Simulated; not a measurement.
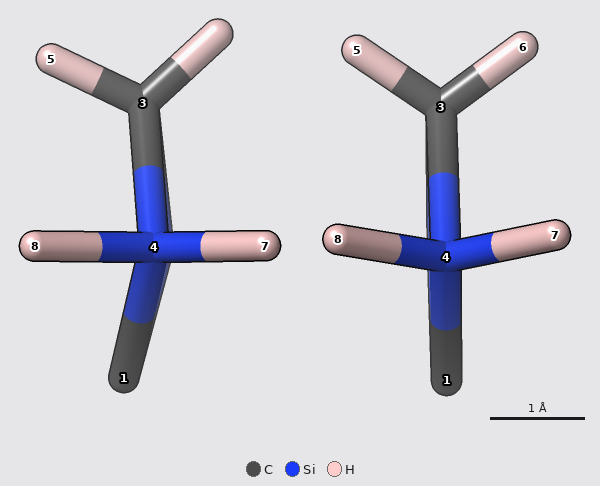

Two geometries of C2H4Si2, drawn at one scale. One is the start of a relaxation, the other its converged end. Style: stick. Shown from a free direction.

Computed with an electronic-structure code, RKS PBE0-D4/def2-TZVP. Set-up: force threshold 0.005 eV/Å; at most 200 steps.

**Which one is relaxed?**

The left one is the relaxed one. After 15 accepted moves (16 points after the start) the energy has fallen by 7.65 kcal/mol. Largest force component: 2 eV/Å at the start, 0.0039 eV/Å at the end. The line search rejected the trial step at point 12 of the run. The forces were under the threshold at step 7, but the run went on from there. A C atom moves most after the best rigid fit: 0.26 Å. By element the largest moves are C 0.26 Å, Si 0.21 Å, H 0.17 Å. Near-neighbour distances that change, for instance: Si–Si 2.403 → 2.265 Å, C–Si 2.043 → 1.960 Å, C–Si 1.855 → 1.886 Å, C–Si 1.771 → 1.740 Å. Bond angles that change, for instance: C–Si–H 122.1° → 101.7°, C–Si–H 104.5° → 113.7°, H–Si–H 105.0° → 112.8°.

Run time: the PBE0-D4/def2-TZVP relaxation behind this (8 atoms in its input) took 64 s of wall time on 2 threads of Arm Neoverse V1. Launch command: `dft run in.yaml --threads 2 --pin off --events-out ev --progress --plain --max-ram 4352MiB`. The host was shared, and the program was a development build.
